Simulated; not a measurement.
# Molecular dynamics of ZrH$_{4}$Cl$_{2}$O$_{2}$ (part 1 of 3)

The run: molecular dynamics of ZrH$_{4}$Cl$_{2}$O$_{2}$. Method and program: RKS LDA/def2-SVP.

It belongs to a series of runs on one base structure; here: dynamics from the highest image of the converged band. Figures and captions count atoms from 1; the log counts them from 0 in places.

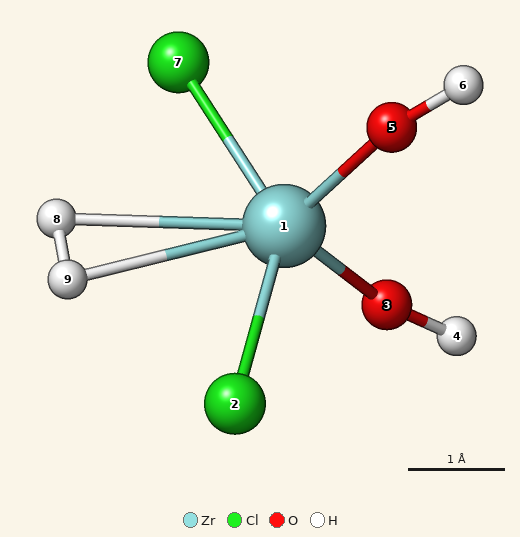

The starting structure (ball-and-stick view, seen at a tilt; atoms are numbered from 1 in the order of the input). Sticks mark near contacts.

**The input**
```yaml
crystal:
  periodic: [false, false, false]
  atoms:
    - { symbol: Zr, position_ang: [-0.376394, -0.035847, 0.114234] }
    - { symbol: Cl, position_ang: [-0.045296, 0.830288, 2.323184] }
    - { symbol: O, position_ang: [1.391965, -0.409572, -0.412924] }
    - { symbol: H, position_ang: [2.2801, -0.398355, -0.802218] }
    - { symbol: O, position_ang: [-0.946853, 1.503062, -0.808311] }
    - { symbol: H, position_ang: [-1.020334, 2.290316, -1.369736] }
    - { symbol: Cl, position_ang: [-1.596209, -1.75069, -1.027631] }
    - { symbol: H, position_ang: [-1.760004, -1.509106, 1.358223] }
    - { symbol: H, position_ang: [-1.475274, -1.047293, 1.947981] }
basis:
  gaussian: { orbitals: def2-SVP }
hamiltonian:
  xc: lda
md:
  timestep: 0.5
  n_steps: 200
  ensemble: nve
  temperature: 100.0
  initial_velocities: maxwell_boltzmann
  seed: 10625
```

Hardware: 4 threads of Arm Neoverse V2, 24 GiB of memory available, shared host.

Command:
```bash
dft run input.yaml --threads 4 --pin off --max-ram 5120MiB --backend cpu --events-out ev --progress --plain --runs-dir out
```

**Output**
```
Engine: dft, aarch64-unknown-linux-gnu
Functional definition: SPW92
  exchange = slater_x
  correlation = pw_c
1186 factors; their error is unknown
mean field evaluation 1: about -30355.0574 eV, gradient 8.3e1 eV
mean field evaluation 2: about -30177.0613 eV, gradient 2.8e2 eV
mean field evaluation 4: about -30365.7290 eV, gradient 2.4e1 eV
mean field evaluation 8: about -30367.2390 eV, gradient 1.1e-1 eV
mean field evaluation 16: about -30367.1980 eV, gradient 5.6e-4 eV
mean field -30367.19804075 eV, -1115.9739443716 hartree, gradient 2.0e-5 eV, S^2 0.000000; 0 other end points of the search recorded, 0 dependent functions left out
the calculation of the forces begins
reference -30367.19812514 eV, -1115.9739474729 hartree; 33, 33 occupied and 82, 82 virtual orbitals, 1186 factors
md step     0: t =     0.00 fs  T =   100.0 K  F+E_penalty+E_count = -30367.19804075 eV  E_kin = 0.090482 eV  conserved = -30367.10755875 eV  (29 SCF iters)
these checks for a lower state are left out or cut short: starts, cluster_reference, orbital_swaps, neighbouring_geometries, increment
1186 factors; their error is unknown
mean field -30367.19637098 eV, -1115.9738830086 hartree, gradient 2.5e-5 eV, S^2 0.000000; 0 other end points of the search recorded, 0 dependent functions left out
the calculation of the forces begins
reference -30367.19645536 eV, -1115.9738861093 hartree; 33, 33 occupied and 82, 82 virtual orbitals, 1186 factors
md step     1: t =     0.50 fs  T =    98.2 K  F+E_penalty+E_count = -30367.19637098 eV  E_kin = 0.088864 eV  conserved = -30367.10750739 eV  (31 SCF iters)
[... from here on the SCF iterations and repeated set-up lines of each step are left out, up to the last step ...]
md step     2: t =     1.00 fs  T =    93.8 K  F+E_penalty+E_count = -30367.19221885 eV  E_kin = 0.084840 eV  conserved = -30367.10737934 eV  (32 SCF iters)
md step     3: t =     1.50 fs  T =    88.8 K  F+E_penalty+E_count = -30367.18755308 eV  E_kin = 0.080310 eV  conserved = -30367.10724303 eV  (31 SCF iters)
md step     4: t =     2.00 fs  T =    85.4 K  F+E_penalty+E_count = -30367.18444925 eV  E_kin = 0.077268 eV  conserved = -30367.10718088 eV  (31 SCF iters)
md step     5: t =     2.50 fs  T =    84.7 K  F+E_penalty+E_count = -30367.18385266 eV  E_kin = 0.076622 eV  conserved = -30367.10723069 eV  (31 SCF iters)
md step     6: t =     3.00 fs  T =    85.8 K  F+E_penalty+E_count = -30367.18501200 eV  E_kin = 0.077655 eV  conserved = -30367.10735748 eV  (30 SCF iters)
md step     7: t =     3.50 fs  T =    86.8 K  F+E_penalty+E_count = -30367.18600031 eV  E_kin = 0.078520 eV  conserved = -30367.10748065 eV  (31 SCF iters)
md step     8: t =     4.00 fs  T =    85.5 K  F+E_penalty+E_count = -30367.18491915 eV  E_kin = 0.077387 eV  conserved = -30367.10753218 eV  (32 SCF iters)
md step     9: t =     4.50 fs  T =    81.2 K  F+E_penalty+E_count = -30367.18094432 eV  E_kin = 0.073452 eV  conserved = -30367.10749282 eV  (32 SCF iters)
md step    10: t =     5.00 fs  T =    74.3 K  F+E_penalty+E_count = -30367.17465273 eV  E_kin = 0.067263 eV  conserved = -30367.10738952 eV  (32 SCF iters)
md step    11: t =     5.50 fs  T =    66.7 K  F+E_penalty+E_count = -30367.16762968 eV  E_kin = 0.060357 eV  conserved = -30367.10727218 eV  (31 SCF iters)
md step    12: t =     6.00 fs  T =    60.2 K  F+E_penalty+E_count = -30367.16169996 eV  E_kin = 0.054511 eV  conserved = -30367.10718904 eV  (32 SCF iters)
md step    13: t =     6.50 fs  T =    56.4 K  F+E_penalty+E_count = -30367.15816519 eV  E_kin = 0.050994 eV  conserved = -30367.10717122 eV  (32 SCF iters)
md step    14: t =     7.00 fs  T =    55.4 K  F+E_penalty+E_count = -30367.15730744 eV  E_kin = 0.050083 eV  conserved = -30367.10722457 eV  (32 SCF iters)
md step    15: t =     7.50 fs  T =    56.3 K  F+E_penalty+E_count = -30367.15829303 eV  E_kin = 0.050964 eV  conserved = -30367.10732879 eV  (32 SCF iters)
md step    16: t =     8.00 fs  T =    57.5 K  F+E_penalty+E_count = -30367.15950312 eV  E_kin = 0.052062 eV  conserved = -30367.10744088 eV  (31 SCF iters)
md step    17: t =     8.50 fs  T =    57.2 K  F+E_penalty+E_count = -30367.15922124 eV  E_kin = 0.051714 eV  conserved = -30367.10750725 eV  (32 SCF iters)
md step    18: t =     9.00 fs  T =    54.1 K  F+E_penalty+E_count = -30367.15646985 eV  E_kin = 0.048984 eV  conserved = -30367.10748631 eV  (31 SCF iters)
md step    19: t =     9.50 fs  T =    48.9 K  F+E_penalty+E_count = -30367.15163274 eV  E_kin = 0.044256 eV  conserved = -30367.10737674 eV  (32 SCF iters)
md step    20: t =    10.00 fs  T =    43.3 K  F+E_penalty+E_count = -30367.14644232 eV  E_kin = 0.039211 eV  conserved = -30367.10723136 eV  (32 SCF iters)
md step    21: t =    10.50 fs  T =    39.8 K  F+E_penalty+E_count = -30367.14314554 eV  E_kin = 0.036010 eV  conserved = -30367.10713566 eV  (24 SCF iters)
md step    22: t =    11.00 fs  T =    39.8 K  F+E_penalty+E_count = -30367.14320701 eV  E_kin = 0.036056 eV  conserved = -30367.10715115 eV  (24 SCF iters)
md step    23: t =    11.50 fs  T =    43.2 K  F+E_penalty+E_count = -30367.14638952 eV  E_kin = 0.039121 eV  conserved = -30367.10726854 eV  (25 SCF iters)
md step    24: t =    12.00 fs  T =    48.1 K  F+E_penalty+E_count = -30367.15089290 eV  E_kin = 0.043478 eV  conserved = -30367.10741533 eV  (32 SCF iters)
md step    25: t =    12.50 fs  T =    51.9 K  F+E_penalty+E_count = -30367.15444106 eV  E_kin = 0.046931 eV  conserved = -30367.10751006 eV  (31 SCF iters)
md step    26: t =    13.00 fs  T =    53.1 K  F+E_penalty+E_count = -30367.15552724 eV  E_kin = 0.048015 eV  conserved = -30367.10751215 eV  (32 SCF iters)
md step    27: t =    13.50 fs  T =    51.5 K  F+E_penalty+E_count = -30367.15406409 eV  E_kin = 0.046630 eV  conserved = -30367.10743382 eV  (32 SCF iters)
md step    28: t =    14.00 fs  T =    48.5 K  F+E_penalty+E_count = -30367.15122924 eV  E_kin = 0.043909 eV  conserved = -30367.10731993 eV  (31 SCF iters)
md step    29: t =    14.50 fs  T =    45.9 K  F+E_penalty+E_count = -30367.14877892 eV  E_kin = 0.041556 eV  conserved = -30367.10722250 eV  (32 SCF iters)
md step    30: t =    15.00 fs  T =    45.4 K  F+E_penalty+E_count = -30367.14823525 eV  E_kin = 0.041055 eV  conserved = -30367.10717986 eV  (31 SCF iters)
md step    31: t =    15.50 fs  T =    47.6 K  F+E_penalty+E_count = -30367.15026867 eV  E_kin = 0.043061 eV  conserved = -30367.10720776 eV  (31 SCF iters)
md step    32: t =    16.00 fs  T =    52.1 K  F+E_penalty+E_count = -30367.15444070 eV  E_kin = 0.047144 eV  conserved = -30367.10729638 eV  (31 SCF iters)
md step    33: t =    16.50 fs  T =    57.4 K  F+E_penalty+E_count = -30367.15935956 eV  E_kin = 0.051947 eV  conserved = -30367.10741285 eV  (32 SCF iters)
md step    34: t =    17.00 fs  T =    61.6 K  F+E_penalty+E_count = -30367.16320803 eV  E_kin = 0.055699 eV  conserved = -30367.10750886 eV  (32 SCF iters)
md step    35: t =    17.50 fs  T =    63.0 K  F+E_penalty+E_count = -30367.16450455 eV  E_kin = 0.056967 eV  conserved = -30367.10753754 eV  (32 SCF iters)
md step    36: t =    18.00 fs  T =    61.2 K  F+E_penalty+E_count = -30367.16282799 eV  E_kin = 0.055352 eV  conserved = -30367.10747645 eV  (32 SCF iters)
md step    37: t =    18.50 fs  T =    57.2 K  F+E_penalty+E_count = -30367.15913895 eV  E_kin = 0.051789 eV  conserved = -30367.10734960 eV  (32 SCF iters)
md step    38: t =    19.00 fs  T =    53.2 K  F+E_penalty+E_count = -30367.15538990 eV  E_kin = 0.048165 eV  conserved = -30367.10722503 eV  (31 SCF iters)
md step    39: t =    19.50 fs  T =    51.2 K  F+E_penalty+E_count = -30367.15348023 eV  E_kin = 0.046302 eV  conserved = -30367.10717781 eV  (30 SCF iters)
md step    40: t =    20.00 fs  T =    51.8 K  F+E_penalty+E_count = -30367.15412687 eV  E_kin = 0.046889 eV  conserved = -30367.10723745 eV  (32 SCF iters)
md step    41: t =    20.50 fs  T =    54.2 K  F+E_penalty+E_count = -30367.15642623 eV  E_kin = 0.049062 eV  conserved = -30367.10736465 eV  (32 SCF iters)
md step    42: t =    21.00 fs  T =    56.3 K  F+E_penalty+E_count = -30367.15843807 eV  E_kin = 0.050957 eV  conserved = -30367.10748154 eV  (32 SCF iters)
md step    43: t =    21.50 fs  T =    56.2 K  F+E_penalty+E_count = -30367.15835553 eV  E_kin = 0.050830 eV  conserved = -30367.10752572 eV  (31 SCF iters)
md step    44: t =    22.00 fs  T =    53.0 K  F+E_penalty+E_count = -30367.15546780 eV  E_kin = 0.047986 eV  conserved = -30367.10748229 eV  (32 SCF iters)
md step    45: t =    22.50 fs  T =    47.6 K  F+E_penalty+E_count = -30367.15041487 eV  E_kin = 0.043035 eV  conserved = -30367.10738036 eV  (32 SCF iters)
md step    46: t =    23.00 fs  T =    41.4 K  F+E_penalty+E_count = -30367.14476156 eV  E_kin = 0.037493 eV  conserved = -30367.10726885 eV  (31 SCF iters)
md step    47: t =    23.50 fs  T =    36.5 K  F+E_penalty+E_count = -30367.14024156 eV  E_kin = 0.033048 eV  conserved = -30367.10719326 eV  (25 SCF iters)
md step    48: t =    24.00 fs  T =    34.1 K  F+E_penalty+E_count = -30367.13803974 eV  E_kin = 0.030859 eV  conserved = -30367.10718057 eV  (24 SCF iters)
md step    49: t =    24.50 fs  T =    34.4 K  F+E_penalty+E_count = -30367.13835670 eV  E_kin = 0.031123 eV  conserved = -30367.10723384 eV  (24 SCF iters)
md step    50: t =    25.00 fs  T =    36.5 K  F+E_penalty+E_count = -30367.14035768 eV  E_kin = 0.033025 eV  conserved = -30367.10733230 eV  (31 SCF iters)
md step    51: t =    25.50 fs  T =    38.8 K  F+E_penalty+E_count = -30367.14250649 eV  E_kin = 0.035070 eV  conserved = -30367.10743631 eV  (32 SCF iters)
md step    52: t =    26.00 fs  T =    39.5 K  F+E_penalty+E_count = -30367.14319813 eV  E_kin = 0.035700 eV  conserved = -30367.10749847 eV  (32 SCF iters)
md step    53: t =    26.50 fs  T =    37.6 K  F+E_penalty+E_count = -30367.14150080 eV  E_kin = 0.034018 eV  conserved = -30367.10748230 eV  (32 SCF iters)
md step    54: t =    27.00 fs  T =    33.5 K  F+E_penalty+E_count = -30367.13770446 eV  E_kin = 0.030319 eV  conserved = -30367.10738555 eV  (32 SCF iters)
md step    55: t =    27.50 fs  T =    28.8 K  F+E_penalty+E_count = -30367.13332679 eV  E_kin = 0.026074 eV  conserved = -30367.10725306 eV  (32 SCF iters)
md step    56: t =    28.00 fs  T =    25.7 K  F+E_penalty+E_count = -30367.13040525 eV  E_kin = 0.023245 eV  conserved = -30367.10716047 eV  (24 SCF iters)
md step    57: t =    28.50 fs  T =    25.6 K  F+E_penalty+E_count = -30367.13034823 eV  E_kin = 0.023181 eV  conserved = -30367.10716706 eV  (25 SCF iters)
md step    58: t =    29.00 fs  T =    28.5 K  F+E_penalty+E_count = -30367.13305261 eV  E_kin = 0.025782 eV  conserved = -30367.10727095 eV  (25 SCF iters)
md step    59: t =    29.50 fs  T =    32.6 K  F+E_penalty+E_count = -30367.13693448 eV  E_kin = 0.029525 eV  conserved = -30367.10740965 eV  (31 SCF iters)
md step    60: t =    30.00 fs  T =    35.8 K  F+E_penalty+E_count = -30367.13986607 eV  E_kin = 0.032361 eV  conserved = -30367.10750556 eV  (30 SCF iters)
md step    61: t =    30.50 fs  T =    36.3 K  F+E_penalty+E_count = -30367.14035422 eV  E_kin = 0.032839 eV  conserved = -30367.10751486 eV  (31 SCF iters)
md step    62: t =    31.00 fs  T =    34.0 K  F+E_penalty+E_count = -30367.13822845 eV  E_kin = 0.030784 eV  conserved = -30367.10744404 eV  (31 SCF iters)
md step    63: t =    31.50 fs  T =    30.1 K  F+E_penalty+E_count = -30367.13456863 eV  E_kin = 0.027234 eV  conserved = -30367.10733422 eV  (31 SCF iters)
md step    64: t =    32.00 fs  T =    26.4 K  F+E_penalty+E_count = -30367.13108274 eV  E_kin = 0.023847 eV  conserved = -30367.10723534 eV  (24 SCF iters)
md step    65: t =    32.50 fs  T =    24.5 K  F+E_penalty+E_count = -30367.12932729 eV  E_kin = 0.022142 eV  conserved = -30367.10718517 eV  (24 SCF iters)
md step    66: t =    33.00 fs  T =    25.3 K  F+E_penalty+E_count = -30367.13009716 eV  E_kin = 0.022897 eV  conserved = -30367.10720055 eV  (23 SCF iters)
md step    67: t =    33.50 fs  T =    28.6 K  F+E_penalty+E_count = -30367.13315140 eV  E_kin = 0.025876 eV  conserved = -30367.10727495 eV  (24 SCF iters)
md step    68: t =    34.00 fs  T =    33.1 K  F+E_penalty+E_count = -30367.13731909 eV  E_kin = 0.029938 eV  conserved = -30367.10738077 eV  (32 SCF iters)
md step    69: t =    34.50 fs  T =    37.0 K  F+E_penalty+E_count = -30367.14094241 eV  E_kin = 0.033466 eV  conserved = -30367.10747635 eV  (31 SCF iters)
md step    70: t =    35.00 fs  T =    38.7 K  F+E_penalty+E_count = -30367.14254151 eV  E_kin = 0.035024 eV  conserved = -30367.10751791 eV  (32 SCF iters)
md step    71: t =    35.50 fs  T =    37.6 K  F+E_penalty+E_count = -30367.14149845 eV  E_kin = 0.034021 eV  conserved = -30367.10747762 eV  (31 SCF iters)
md step    72: t =    36.00 fs  T =    34.4 K  F+E_penalty+E_count = -30367.13846587 eV  E_kin = 0.031100 eV  conserved = -30367.10736554 eV  (31 SCF iters)
md step    73: t =    36.50 fs  T =    30.9 K  F+E_penalty+E_count = -30367.13519057 eV  E_kin = 0.027955 eV  conserved = -30367.10723510 eV  (24 SCF iters)
md step    74: t =    37.00 fs  T =    29.3 K  F+E_penalty+E_count = -30367.13367642 eV  E_kin = 0.026516 eV  conserved = -30367.10716069 eV  (24 SCF iters)
md step    75: t =    37.50 fs  T =    30.8 K  F+E_penalty+E_count = -30367.13505721 eV  E_kin = 0.027869 eV  conserved = -30367.10718859 eV  (24 SCF iters)
md step    76: t =    38.00 fs  T =    34.9 K  F+E_penalty+E_count = -30367.13890664 eV  E_kin = 0.031606 eV  conserved = -30367.10730060 eV  (24 SCF iters)
md step    77: t =    38.50 fs  T =    39.9 K  F+E_penalty+E_count = -30367.14350933 eV  E_kin = 0.036082 eV  conserved = -30367.10742693 eV  (32 SCF iters)
md step    78: t =    39.00 fs  T =    43.6 K  F+E_penalty+E_count = -30367.14690887 eV  E_kin = 0.039413 eV  conserved = -30367.10749617 eV  (31 SCF iters)
md step    79: t =    39.50 fs  T =    44.8 K  F+E_penalty+E_count = -30367.14799646 eV  E_kin = 0.040518 eV  conserved = -30367.10747868 eV  (31 SCF iters)
md step    80: t =    40.00 fs  T =    43.8 K  F+E_penalty+E_count = -30367.14698897 eV  E_kin = 0.039595 eV  conserved = -30367.10739361 eV  (31 SCF iters)
md step    81: t =    40.50 fs  T =    41.9 K  F+E_penalty+E_count = -30367.14516461 eV  E_kin = 0.037877 eV  conserved = -30367.10728751 eV  (31 SCF iters)
md step    82: t =    41.00 fs  T =    40.8 K  F+E_penalty+E_count = -30367.14415608 eV  E_kin = 0.036948 eV  conserved = -30367.10720760 eV  (30 SCF iters)
md step    83: t =    41.50 fs  T =    42.0 K  F+E_penalty+E_count = -30367.14520773 eV  E_kin = 0.038023 eV  conserved = -30367.10718448 eV  (24 SCF iters)
md step    84: t =    42.00 fs  T =    45.8 K  F+E_penalty+E_count = -30367.14868398 eV  E_kin = 0.041459 eV  conserved = -30367.10722515 eV  (31 SCF iters)
md step    85: t =    42.50 fs  T =    51.5 K  F+E_penalty+E_count = -30367.15395123 eV  E_kin = 0.046638 eV  conserved = -30367.10731370 eV  (31 SCF iters)
md step    86: t =    43.00 fs  T =    57.7 K  F+E_penalty+E_count = -30367.15962967 eV  E_kin = 0.052213 eV  conserved = -30367.10741658 eV  (31 SCF iters)
md step    87: t =    43.50 fs  T =    62.6 K  F+E_penalty+E_count = -30367.16413072 eV  E_kin = 0.056640 eV  conserved = -30367.10749103 eV  (31 SCF iters)
md step    88: t =    44.00 fs  T =    65.0 K  F+E_penalty+E_count = -30367.16632889 eV  E_kin = 0.058829 eV  conserved = -30367.10750000 eV  (32 SCF iters)
md step    89: t =    44.50 fs  T =    64.9 K  F+E_penalty+E_count = -30367.16612780 eV  E_kin = 0.058696 eV  conserved = -30367.10743164 eV  (32 SCF iters)
md step    90: t =    45.00 fs  T =    63.3 K  F+E_penalty+E_count = -30367.16461778 eV  E_kin = 0.057303 eV  conserved = -30367.10731506 eV  (32 SCF iters)
md step    91: t =    45.50 fs  T =    62.3 K  F+E_penalty+E_count = -30367.16360160 eV  E_kin = 0.056386 eV  conserved = -30367.10721538 eV  (32 SCF iters)
md step    92: t =    46.00 fs  T =    63.4 K  F+E_penalty+E_count = -30367.16459564 eV  E_kin = 0.057398 eV  conserved = -30367.10719724 eV  (32 SCF iters)
md step    93: t =    46.50 fs  T =    67.0 K  F+E_penalty+E_count = -30367.16786640 eV  E_kin = 0.060589 eV  conserved = -30367.10727713 eV  (32 SCF iters)
md step    94: t =    47.00 fs  T =    71.6 K  F+E_penalty+E_count = -30367.17219411 eV  E_kin = 0.064786 eV  conserved = -30367.10740769 eV  (31 SCF iters)
md step    95: t =    47.50 fs  T =    75.2 K  F+E_penalty+E_count = -30367.17558194 eV  E_kin = 0.068069 eV  conserved = -30367.10751276 eV  (31 SCF iters)
md step    96: t =    48.00 fs  T =    76.1 K  F+E_penalty+E_count = -30367.17640884 eV  E_kin = 0.068870 eV  conserved = -30367.10753837 eV  (31 SCF iters)
md step    97: t =    48.50 fs  T =    73.8 K  F+E_penalty+E_count = -30367.17426093 eV  E_kin = 0.066781 eV  conserved = -30367.10748005 eV  (32 SCF iters)
md step    98: t =    49.00 fs  T =    69.2 K  F+E_penalty+E_count = -30367.17002120 eV  E_kin = 0.062647 eV  conserved = -30367.10737441 eV  (31 SCF iters)
md step    99: t =    49.50 fs  T =    64.2 K  F+E_penalty+E_count = -30367.16532823 eV  E_kin = 0.058057 eV  conserved = -30367.10727111 eV  (32 SCF iters)
md step   100: t =    50.00 fs  T =    60.3 K  F+E_penalty+E_count = -30367.16180247 eV  E_kin = 0.054591 eV  conserved = -30367.10721100 eV  (31 SCF iters)
md step   101: t =    50.50 fs  T =    58.8 K  F+E_penalty+E_count = -30367.16039969 eV  E_kin = 0.053187 eV  conserved = -30367.10721291 eV  (32 SCF iters)
md step   102: t =    51.00 fs  T =    59.5 K  F+E_penalty+E_count = -30367.16109664 eV  E_kin = 0.053824 eV  conserved = -30367.10727308 eV  (31 SCF iters)
md step   103: t =    51.50 fs  T =    61.4 K  F+E_penalty+E_count = -30367.16294859 eV  E_kin = 0.055581 eV  conserved = -30367.10736785 eV  (31 SCF iters)
md step   104: t =    52.00 fs  T =    63.0 K  F+E_penalty+E_count = -30367.16447206 eV  E_kin = 0.057012 eV  conserved = -30367.10745965 eV  (31 SCF iters)
md step   105: t =    52.50 fs  T =    62.7 K  F+E_penalty+E_count = -30367.16424778 eV  E_kin = 0.056741 eV  conserved = -30367.10750666 eV  (32 SCF iters)
```

Cost: the LDA/def2-SVP dynamics run behind this (9 atoms in its input) took 2.8 min of wall time on 4 threads of Arm Neoverse V2. The machine was shared with other jobs. The program was a development build.
